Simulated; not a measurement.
# Molecular dynamics of BNH$_{6}$ (part 1 of 5)

BNH$_{6}$, computed with RKS PBE/cc-pVDZ.

It belongs to a series of runs on one base structure; here: dynamics from the highest image of the converged band. Figures and captions count atoms from 1; the log counts them from 0 in places.

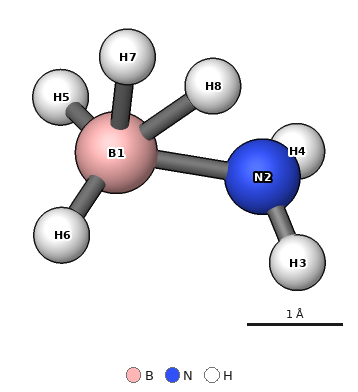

Figure 1. The starting structure (ball-and-stick view, seen at a tilt; atoms are numbered from 1 in the order of the input). Bond lengths as drawn: B–H 1.22 to 1.40 Å, B–N 1.58 Å and H–N 1.02 Å.

The input:
```yaml
crystal:
  periodic: [false, false, false]
  atoms:
    - { symbol: B, position_ang: [-0.001588, 0.067657, 0.311536] }
    - { symbol: "N", position_ang: [-0.055959, 0.322181, 1.86891] }
    - { symbol: H, position_ang: [-0.864032, -0.057997, 2.365245] }
    - { symbol: H, position_ang: [0.810499, 0.164772, 2.38699] }
    - { symbol: H, position_ang: [1.098377, -0.198442, -0.136063] }
    - { symbol: H, position_ang: [-0.986582, -0.466538, -0.163243] }
    - { symbol: H, position_ang: [-0.16619, 1.387899, -0.113598] }
    - { symbol: H, position_ang: [-0.174324, 1.335971, 0.880623] }
basis:
  gaussian: { orbitals: cc-pVDZ }
hamiltonian:
  xc: pbe
md:
  timestep: 0.5
  n_steps: 200
  ensemble: nve
  temperature: 300.0
  initial_velocities: maxwell_boltzmann
  seed: 4830
```

Run as:
```bash
dft run input.yaml --threads 1 --pin off --max-ram 2048MiB --backend cpu --events-out ev --progress --plain --runs-dir out
```

What the program printed:
```
Engine: dft, aarch64-unknown-linux-gnu
Functional definition: PBE
  parameter kappa = 0.804
  parameter beta = 0.06672455060314922
  exchange = pbe_x(kappa = kappa, mu = beta*pi^2/3)
  correlation = pbe_c(beta = beta)
700 factors; their error is unknown
mean field evaluation 1: about -2252.6567 eV, gradient 5.4e1 eV
mean field evaluation 2: about -2236.1806 eV, gradient 9.7e1 eV
mean field evaluation 4: about -2259.2392 eV, gradient 4.7e0 eV
mean field evaluation 8: about -2259.2723 eV, gradient 2.9e-2 eV
mean field -2259.27229855 eV, -83.0267255820 hartree, gradient 7.3e-6 eV, S^2 0.000000; 0 other end points of the search recorded, 0 dependent functions left out
the calculation of the forces begins
reference -2259.27232978 eV, -83.0267267295 hartree; 9, 9 occupied and 49, 49 virtual orbitals, 700 factors
md step     0: t =     0.00 fs  T =   300.0 K  F+E_penalty+E_count = -2259.27229855 eV  E_kin = 0.232668 eV  conserved = -2259.03963055 eV  (24 SCF iters)
these checks for a lower state are left out or cut short: starts, cluster_reference, orbital_swaps, neighbouring_geometries, increment
700 factors; their error is unknown
mean field evaluation 16: about -2259.2969 eV, gradient 7.3e-1 eV
mean field -2259.26672643 eV, -83.0265208103 hartree, gradient 1.5e-5 eV, S^2 0.000000; 0 other end points of the search recorded, 0 dependent functions left out
the calculation of the forces begins
reference -2259.26675752 eV, -83.0265219529 hartree; 9, 9 occupied and 49, 49 virtual orbitals, 700 factors
md step     1: t =     0.50 fs  T =   292.9 K  F+E_penalty+E_count = -2259.26672643 eV  E_kin = 0.227165 eV  conserved = -2259.03956101 eV  (27 SCF iters)
[... from here on the SCF iterations and repeated set-up lines of each step are left out, up to the last step ...]
md step     2: t =     1.00 fs  T =   273.2 K  F+E_penalty+E_count = -2259.25125423 eV  E_kin = 0.211920 eV  conserved = -2259.03933423 eV  (27 SCF iters)
md step     3: t =     1.50 fs  T =   245.6 K  F+E_penalty+E_count = -2259.22948025 eV  E_kin = 0.190466 eV  conserved = -2259.03901408 eV  (28 SCF iters)
md step     4: t =     2.00 fs  T =   216.3 K  F+E_penalty+E_count = -2259.20643537 eV  E_kin = 0.167735 eV  conserved = -2259.03870036 eV  (27 SCF iters)
md step     5: t =     2.50 fs  T =   191.5 K  F+E_penalty+E_count = -2259.18704345 eV  E_kin = 0.148558 eV  conserved = -2259.03848525 eV  (28 SCF iters)
md step     6: t =     3.00 fs  T =   175.7 K  F+E_penalty+E_count = -2259.17471014 eV  E_kin = 0.136300 eV  conserved = -2259.03841008 eV  (27 SCF iters)
md step     7: t =     3.50 fs  T =   170.5 K  F+E_penalty+E_count = -2259.17067773 eV  E_kin = 0.132224 eV  conserved = -2259.03845371 eV  (27 SCF iters)
md step     8: t =     4.00 fs  T =   175.1 K  F+E_penalty+E_count = -2259.17432413 eV  E_kin = 0.135768 eV  conserved = -2259.03855636 eV  (27 SCF iters)
md step     9: t =     4.50 fs  T =   187.5 K  F+E_penalty+E_count = -2259.18406304 eV  E_kin = 0.145407 eV  conserved = -2259.03865581 eV  (27 SCF iters)
md step    10: t =     5.00 fs  T =   205.8 K  F+E_penalty+E_count = -2259.19830574 eV  E_kin = 0.159594 eV  conserved = -2259.03871136 eV  (28 SCF iters)
md step    11: t =     5.50 fs  T =   228.7 K  F+E_penalty+E_count = -2259.21610969 eV  E_kin = 0.177400 eV  conserved = -2259.03870943 eV  (27 SCF iters)
md step    12: t =     6.00 fs  T =   256.3 K  F+E_penalty+E_count = -2259.23741437 eV  E_kin = 0.198756 eV  conserved = -2259.03865840 eV  (27 SCF iters)
md step    13: t =     6.50 fs  T =   289.3 K  F+E_penalty+E_count = -2259.26293772 eV  E_kin = 0.224356 eV  conserved = -2259.03858206 eV  (26 SCF iters)
md step    14: t =     7.00 fs  T =   329.2 K  F+E_penalty+E_count = -2259.29384044 eV  E_kin = 0.255325 eV  conserved = -2259.03851591 eV  (26 SCF iters)
md step    15: t =     7.50 fs  T =   377.4 K  F+E_penalty+E_count = -2259.33123289 eV  E_kin = 0.292728 eV  conserved = -2259.03850474 eV  (26 SCF iters)
md step    16: t =     8.00 fs  T =   434.5 K  F+E_penalty+E_count = -2259.37557465 eV  E_kin = 0.336975 eV  conserved = -2259.03859926 eV  (26 SCF iters)
md step    17: t =     8.50 fs  T =   499.2 K  F+E_penalty+E_count = -2259.42603330 eV  E_kin = 0.387189 eV  conserved = -2259.03884425 eV  (24 SCF iters)
md step    18: t =     9.00 fs  T =   568.3 K  F+E_penalty+E_count = -2259.47999413 eV  E_kin = 0.440751 eV  conserved = -2259.03924293 eV  (26 SCF iters)
md step    19: t =     9.50 fs  T =   636.4 K  F+E_penalty+E_count = -2259.53323950 eV  E_kin = 0.493554 eV  conserved = -2259.03968534 eV  (26 SCF iters)
md step    20: t =    10.00 fs  T =   698.7 K  F+E_penalty+E_count = -2259.58173663 eV  E_kin = 0.541854 eV  conserved = -2259.03988215 eV  (27 SCF iters)
md step    21: t =    10.50 fs  T =   756.0 K  F+E_penalty+E_count = -2259.62575705 eV  E_kin = 0.586319 eV  conserved = -2259.03943780 eV  (27 SCF iters)
md step    22: t =    11.00 fs  T =   820.8 K  F+E_penalty+E_count = -2259.67486121 eV  E_kin = 0.636601 eV  conserved = -2259.03826022 eV  (27 SCF iters)
md step    23: t =    11.50 fs  T =   916.5 K  F+E_penalty+E_count = -2259.74791724 eV  E_kin = 0.710827 eV  conserved = -2259.03709014 eV  (26 SCF iters)
md step    24: t =    12.00 fs  T =  1063.2 K  F+E_penalty+E_count = -2259.86176577 eV  E_kin = 0.824537 eV  conserved = -2259.03722876 eV  (27 SCF iters)
md step    25: t =    12.50 fs  T =  1256.4 K  F+E_penalty+E_count = -2260.01356208 eV  E_kin = 0.974411 eV  conserved = -2259.03915141 eV  (26 SCF iters)
md step    26: t =    13.00 fs  T =  1461.5 K  F+E_penalty+E_count = -2260.17526491 eV  E_kin = 1.133498 eV  conserved = -2259.04176711 eV  (26 SCF iters)
md step    27: t =    13.50 fs  T =  1631.9 K  F+E_penalty+E_count = -2260.30919708 eV  E_kin = 1.265636 eV  conserved = -2259.04356075 eV  (27 SCF iters)
md step    28: t =    14.00 fs  T =  1734.9 K  F+E_penalty+E_count = -2260.38945611 eV  E_kin = 1.345526 eV  conserved = -2259.04393026 eV  (26 SCF iters)
md step    29: t =    14.50 fs  T =  1763.7 K  F+E_penalty+E_count = -2260.41103048 eV  E_kin = 1.367824 eV  conserved = -2259.04320674 eV  (26 SCF iters)
md step    30: t =    15.00 fs  T =  1732.2 K  F+E_penalty+E_count = -2260.38546746 eV  E_kin = 1.343457 eV  conserved = -2259.04201084 eV  (27 SCF iters)
md step    31: t =    15.50 fs  T =  1664.7 K  F+E_penalty+E_count = -2260.33185043 eV  E_kin = 1.291043 eV  conserved = -2259.04080721 eV  (26 SCF iters)
md step    32: t =    16.00 fs  T =  1585.7 K  F+E_penalty+E_count = -2260.26961600 eV  E_kin = 1.229779 eV  conserved = -2259.03983650 eV  (27 SCF iters)
md step    33: t =    16.50 fs  T =  1515.5 K  F+E_penalty+E_count = -2260.21458326 eV  E_kin = 1.175378 eV  conserved = -2259.03920484 eV  (27 SCF iters)
md step    34: t =    17.00 fs  T =  1467.6 K  F+E_penalty+E_count = -2260.17713054 eV  E_kin = 1.138183 eV  conserved = -2259.03894736 eV  (26 SCF iters)
md step    35: t =    17.50 fs  T =  1447.3 K  F+E_penalty+E_count = -2260.16155461 eV  E_kin = 1.122500 eV  conserved = -2259.03905461 eV  (27 SCF iters)
md step    36: t =    18.00 fs  T =  1452.8 K  F+E_penalty+E_count = -2260.16620055 eV  E_kin = 1.126724 eV  conserved = -2259.03947631 eV  (24 SCF iters)
md step    37: t =    18.50 fs  T =  1475.3 K  F+E_penalty+E_count = -2260.18427203 eV  E_kin = 1.144146 eV  conserved = -2259.04012557 eV  (28 SCF iters)
md step    38: t =    19.00 fs  T =  1501.3 K  F+E_penalty+E_count = -2260.20524976 eV  E_kin = 1.164363 eV  conserved = -2259.04088651 eV  (27 SCF iters)
md step    39: t =    19.50 fs  T =  1515.2 K  F+E_penalty+E_count = -2260.21678318 eV  E_kin = 1.175161 eV  conserved = -2259.04162221 eV  (27 SCF iters)
md step    40: t =    20.00 fs  T =  1501.8 K  F+E_penalty+E_count = -2260.20693038 eV  E_kin = 1.164757 eV  conserved = -2259.04217340 eV  (28 SCF iters)
md step    41: t =    20.50 fs  T =  1449.8 K  F+E_penalty+E_count = -2260.16673194 eV  E_kin = 1.124376 eV  conserved = -2259.04235612 eV  (28 SCF iters)
md step    42: t =    21.00 fs  T =  1355.3 K  F+E_penalty+E_count = -2260.09310247 eV  E_kin = 1.051119 eV  conserved = -2259.04198331 eV  (27 SCF iters)
md step    43: t =    21.50 fs  T =  1225.8 K  F+E_penalty+E_count = -2259.99164384 eV  E_kin = 0.950695 eV  conserved = -2259.04094886 eV  (27 SCF iters)
md step    44: t =    22.00 fs  T =  1081.4 K  F+E_penalty+E_count = -2259.87807778 eV  E_kin = 0.838694 eV  conserved = -2259.03938399 eV  (27 SCF iters)
md step    45: t =    22.50 fs  T =   951.8 K  F+E_penalty+E_count = -2259.77600030 eV  E_kin = 0.738209 eV  conserved = -2259.03779171 eV  (27 SCF iters)
md step    46: t =    23.00 fs  T =   866.9 K  F+E_penalty+E_count = -2259.70922291 eV  E_kin = 0.672312 eV  conserved = -2259.03691135 eV  (27 SCF iters)
md step    47: t =    23.50 fs  T =   842.8 K  F+E_penalty+E_count = -2259.69090259 eV  E_kin = 0.653681 eV  conserved = -2259.03722199 eV  (27 SCF iters)
md step    48: t =    24.00 fs  T =   874.3 K  F+E_penalty+E_count = -2259.71656944 eV  E_kin = 0.678064 eV  conserved = -2259.03850585 eV  (26 SCF iters)
md step    49: t =    24.50 fs  T =   937.5 K  F+E_penalty+E_count = -2259.76710920 eV  E_kin = 0.727089 eV  conserved = -2259.04002061 eV  (27 SCF iters)
md step    50: t =    25.00 fs  T =  1003.6 K  F+E_penalty+E_count = -2259.81945258 eV  E_kin = 0.778362 eV  conserved = -2259.04109034 eV  (27 SCF iters)
md step    51: t =    25.50 fs  T =  1051.2 K  F+E_penalty+E_count = -2259.85674073 eV  E_kin = 0.815266 eV  conserved = -2259.04147515 eV  (27 SCF iters)
md step    52: t =    26.00 fs  T =  1071.6 K  F+E_penalty+E_count = -2259.87237225 eV  E_kin = 0.831062 eV  conserved = -2259.04131007 eV  (27 SCF iters)
md step    53: t =    26.50 fs  T =  1067.0 K  F+E_penalty+E_count = -2259.86837060 eV  E_kin = 0.827505 eV  conserved = -2259.04086586 eV  (27 SCF iters)
md step    54: t =    27.00 fs  T =  1045.7 K  F+E_penalty+E_count = -2259.85140628 eV  E_kin = 0.811032 eV  conserved = -2259.04037456 eV  (24 SCF iters)
md step    55: t =    27.50 fs  T =  1017.6 K  F+E_penalty+E_count = -2259.82916392 eV  E_kin = 0.789193 eV  conserved = -2259.03997053 eV  (27 SCF iters)
md step    56: t =    28.00 fs  T =   990.7 K  F+E_penalty+E_count = -2259.80808472 eV  E_kin = 0.768378 eV  conserved = -2259.03970719 eV  (27 SCF iters)
md step    57: t =    28.50 fs  T =   970.6 K  F+E_penalty+E_count = -2259.79235119 eV  E_kin = 0.752754 eV  conserved = -2259.03959724 eV  (27 SCF iters)
md step    58: t =    29.00 fs  T =   959.2 K  F+E_penalty+E_count = -2259.78356134 eV  E_kin = 0.743915 eV  conserved = -2259.03964587 eV  (27 SCF iters)
md step    59: t =    29.50 fs  T =   955.1 K  F+E_penalty+E_count = -2259.78062087 eV  E_kin = 0.740763 eV  conserved = -2259.03985774 eV  (27 SCF iters)
md step    60: t =    30.00 fs  T =   953.6 K  F+E_penalty+E_count = -2259.77976371 eV  E_kin = 0.739554 eV  conserved = -2259.04020960 eV  (25 SCF iters)
md step    61: t =    30.50 fs  T =   947.1 K  F+E_penalty+E_count = -2259.77510647 eV  E_kin = 0.734508 eV  conserved = -2259.04059861 eV  (25 SCF iters)
md step    62: t =    31.00 fs  T =   927.9 K  F+E_penalty+E_count = -2259.76044927 eV  E_kin = 0.719640 eV  conserved = -2259.04080933 eV  (25 SCF iters)
md step    63: t =    31.50 fs  T =   892.4 K  F+E_penalty+E_count = -2259.73266387 eV  E_kin = 0.692086 eV  conserved = -2259.04057818 eV  (25 SCF iters)
md step    64: t =    32.00 fs  T =   845.5 K  F+E_penalty+E_count = -2259.69552185 eV  E_kin = 0.655714 eV  conserved = -2259.03980747 eV  (26 SCF iters)
md step    65: t =    32.50 fs  T =   801.9 K  F+E_penalty+E_count = -2259.66075108 eV  E_kin = 0.621935 eV  conserved = -2259.03881569 eV  (26 SCF iters)
md step    66: t =    33.00 fs  T =   779.6 K  F+E_penalty+E_count = -2259.64293938 eV  E_kin = 0.604653 eV  conserved = -2259.03828619 eV  (26 SCF iters)
md step    67: t =    33.50 fs  T =   787.5 K  F+E_penalty+E_count = -2259.64948275 eV  E_kin = 0.610761 eV  conserved = -2259.03872169 eV  (25 SCF iters)
md step    68: t =    34.00 fs  T =   816.9 K  F+E_penalty+E_count = -2259.67343997 eV  E_kin = 0.633530 eV  conserved = -2259.03991038 eV  (26 SCF iters)
md step    69: t =    34.50 fs  T =   845.2 K  F+E_penalty+E_count = -2259.69662384 eV  E_kin = 0.655525 eV  conserved = -2259.04109844 eV  (26 SCF iters)
md step    70: t =    35.00 fs  T =   849.6 K  F+E_penalty+E_count = -2259.70056221 eV  E_kin = 0.658910 eV  conserved = -2259.04165189 eV  (26 SCF iters)
md step    71: t =    35.50 fs  T =   818.3 K  F+E_penalty+E_count = -2259.67609605 eV  E_kin = 0.634665 eV  conserved = -2259.04143142 eV  (26 SCF iters)
md step    72: t =    36.00 fs  T =   754.6 K  F+E_penalty+E_count = -2259.62592023 eV  E_kin = 0.585243 eV  conserved = -2259.04067718 eV  (26 SCF iters)
md step    73: t =    36.50 fs  T =   672.5 K  F+E_penalty+E_count = -2259.56127710 eV  E_kin = 0.521541 eV  conserved = -2259.03973658 eV  (23 SCF iters)
md step    74: t =    37.00 fs  T =   590.3 K  F+E_penalty+E_count = -2259.49667218 eV  E_kin = 0.457776 eV  conserved = -2259.03889644 eV  (26 SCF iters)
md step    75: t =    37.50 fs  T =   524.7 K  F+E_penalty+E_count = -2259.44526839 eV  E_kin = 0.406926 eV  conserved = -2259.03834207 eV  (27 SCF iters)
md step    76: t =    38.00 fs  T =   486.9 K  F+E_penalty+E_count = -2259.41578313 eV  E_kin = 0.377609 eV  conserved = -2259.03817372 eV  (26 SCF iters)
md step    77: t =    38.50 fs  T =   480.1 K  F+E_penalty+E_count = -2259.41076951 eV  E_kin = 0.372342 eV  conserved = -2259.03842742 eV  (27 SCF iters)
md step    78: t =    39.00 fs  T =   498.9 K  F+E_penalty+E_count = -2259.42603125 eV  E_kin = 0.386956 eV  conserved = -2259.03907519 eV  (27 SCF iters)
md step    79: t =    39.50 fs  T =   530.2 K  F+E_penalty+E_count = -2259.45118442 eV  E_kin = 0.411184 eV  conserved = -2259.04000023 eV  (26 SCF iters)
md step    80: t =    40.00 fs  T =   555.4 K  F+E_penalty+E_count = -2259.47171796 eV  E_kin = 0.430758 eV  conserved = -2259.04096013 eV  (26 SCF iters)
md step    81: t =    40.50 fs  T =   556.3 K  F+E_penalty+E_count = -2259.47302139 eV  E_kin = 0.431443 eV  conserved = -2259.04157842 eV  (27 SCF iters)
md step    82: t =    41.00 fs  T =   522.0 K  F+E_penalty+E_count = -2259.44631679 eV  E_kin = 0.404877 eV  conserved = -2259.04143983 eV  (26 SCF iters)
md step    83: t =    41.50 fs  T =   457.1 K  F+E_penalty+E_count = -2259.39481927 eV  E_kin = 0.354472 eV  conserved = -2259.04034708 eV  (26 SCF iters)
md step    84: t =    42.00 fs  T =   383.7 K  F+E_penalty+E_count = -2259.33621235 eV  E_kin = 0.297585 eV  conserved = -2259.03862736 eV  (26 SCF iters)
md step    85: t =    42.50 fs  T =   335.3 K  F+E_penalty+E_count = -2259.29720519 eV  E_kin = 0.260073 eV  conserved = -2259.03713232 eV  (26 SCF iters)
md step    86: t =    43.00 fs  T =   340.4 K  F+E_penalty+E_count = -2259.30067573 eV  E_kin = 0.263982 eV  conserved = -2259.03669352 eV  (27 SCF iters)
md step    87: t =    43.50 fs  T =   407.4 K  F+E_penalty+E_count = -2259.35342597 eV  E_kin = 0.315956 eV  conserved = -2259.03746955 eV  (26 SCF iters)
md step    88: t =    44.00 fs  T =   522.0 K  F+E_penalty+E_count = -2259.44376340 eV  E_kin = 0.404859 eV  conserved = -2259.03890426 eV  (27 SCF iters)
md step    89: t =    44.50 fs  T =   656.8 K  F+E_penalty+E_count = -2259.54961776 eV  E_kin = 0.509356 eV  conserved = -2259.04026191 eV  (26 SCF iters)
md step    90: t =    45.00 fs  T =   784.7 K  F+E_penalty+E_count = -2259.64970793 eV  E_kin = 0.608616 eV  conserved = -2259.04109174 eV  (27 SCF iters)
md step    91: t =    45.50 fs  T =   889.0 K  F+E_penalty+E_count = -2259.73079350 eV  E_kin = 0.689482 eV  conserved = -2259.04131113 eV  (24 SCF iters)
md step    92: t =    46.00 fs  T =   964.8 K  F+E_penalty+E_count = -2259.78933214 eV  E_kin = 0.748262 eV  conserved = -2259.04107018 eV  (27 SCF iters)
md step    93: t =    46.50 fs  T =  1017.0 K  F+E_penalty+E_count = -2259.82933607 eV  E_kin = 0.788736 eV  conserved = -2259.04060002 eV  (26 SCF iters)
md step    94: t =    47.00 fs  T =  1055.5 K  F+E_penalty+E_count = -2259.85874238 eV  E_kin = 0.818623 eV  conserved = -2259.04011912 eV  (27 SCF iters)
md step    95: t =    47.50 fs  T =  1090.9 K  F+E_penalty+E_count = -2259.88584495 eV  E_kin = 0.846050 eV  conserved = -2259.03979482 eV  (27 SCF iters)
md step    96: t =    48.00 fs  T =  1130.5 K  F+E_penalty+E_count = -2259.91649768 eV  E_kin = 0.876762 eV  conserved = -2259.03973564 eV  (27 SCF iters)
md step    97: t =    48.50 fs  T =  1176.3 K  F+E_penalty+E_count = -2259.95229686 eV  E_kin = 0.912307 eV  conserved = -2259.03998973 eV  (28 SCF iters)
md step    98: t =    49.00 fs  T =  1224.0 K  F+E_penalty+E_count = -2259.98981537 eV  E_kin = 0.949282 eV  conserved = -2259.04053290 eV  (27 SCF iters)
md step    99: t =    49.50 fs  T =  1263.4 K  F+E_penalty+E_count = -2260.02108400 eV  E_kin = 0.979843 eV  conserved = -2259.04124144 eV  (27 SCF iters)
md step   100: t =    50.00 fs  T =  1281.4 K  F+E_penalty+E_count = -2260.03568433 eV  E_kin = 0.993813 eV  conserved = -2259.04187180 eV  (26 SCF iters)
md step   101: t =    50.50 fs  T =  1266.9 K  F+E_penalty+E_count = -2260.02464302 eV  E_kin = 0.982544 eV  conserved = -2259.04209896 eV  (26 SCF iters)
md step   102: t =    51.00 fs  T =  1216.8 K  F+E_penalty+E_count = -2259.98535215 eV  E_kin = 0.943675 eV  conserved = -2259.04167669 eV  (26 SCF iters)
md step   103: t =    51.50 fs  T =  1140.3 K  F+E_penalty+E_count = -2259.92501657 eV  E_kin = 0.884343 eV  conserved = -2259.04067382 eV  (26 SCF iters)
md step   104: t =    52.00 fs  T =  1057.0 K  F+E_penalty+E_count = -2259.85929341 eV  E_kin = 0.819746 eV  conserved = -2259.03954747 eV  (27 SCF iters)
md step   105: t =    52.50 fs  T =   988.4 K  F+E_penalty+E_count = -2259.80540337 eV  E_kin = 0.766566 eV  conserved = -2259.03883710 eV  (27 SCF iters)
md step   106: t =    53.00 fs  T =   948.4 K  F+E_penalty+E_count = -2259.77423760 eV  E_kin = 0.735504 eV  conserved = -2259.03873379 eV  (27 SCF iters)
md step   107: t =    53.50 fs  T =   939.2 K  F+E_penalty+E_count = -2259.76745523 eV  E_kin = 0.728414 eV  conserved = -2259.03904117 eV  (27 SCF iters)
md step   108: t =    54.00 fs  T =   955.1 K  F+E_penalty+E_count = -2259.78021224 eV  E_kin = 0.740719 eV  conserved = -2259.03949322 eV  (27 SCF iters)
md step   109: t =    54.50 fs  T =   986.7 K  F+E_penalty+E_count = -2259.80522493 eV  E_kin = 0.765281 eV  conserved = -2259.03994406 eV  (24 SCF iters)
md step   110: t =    55.00 fs  T =  1025.1 K  F+E_penalty+E_count = -2259.83529646 eV  E_kin = 0.794990 eV  conserved = -2259.04030647 eV  (27 SCF iters)
md step   111: t =    55.50 fs  T =  1062.9 K  F+E_penalty+E_count = -2259.86484577 eV  E_kin = 0.824360 eV  conserved = -2259.04048622 eV  (26 SCF iters)
md step   112: t =    56.00 fs  T =  1097.1 K  F+E_penalty+E_count = -2259.89129445 eV  E_kin = 0.850866 eV  conserved = -2259.04042890 eV  (26 SCF iters)
md step   113: t =    56.50 fs  T =  1129.0 K  F+E_penalty+E_count = -2259.91575784 eV  E_kin = 0.875575 eV  conserved = -2259.04018330 eV  (27 SCF iters)
md step   114: t =    57.00 fs  T =  1163.4 K  F+E_penalty+E_count = -2259.94220731 eV  E_kin = 0.902312 eV  conserved = -2259.03989503 eV  (27 SCF iters)
```

Cost: the PBE/cc-pVDZ dynamics run behind this (8 atoms in its input) took 2.8 min of wall time on one thread of Arm Neoverse V2, with a peak memory of 0.095 GiB. The host was shared, and the program was a development build.
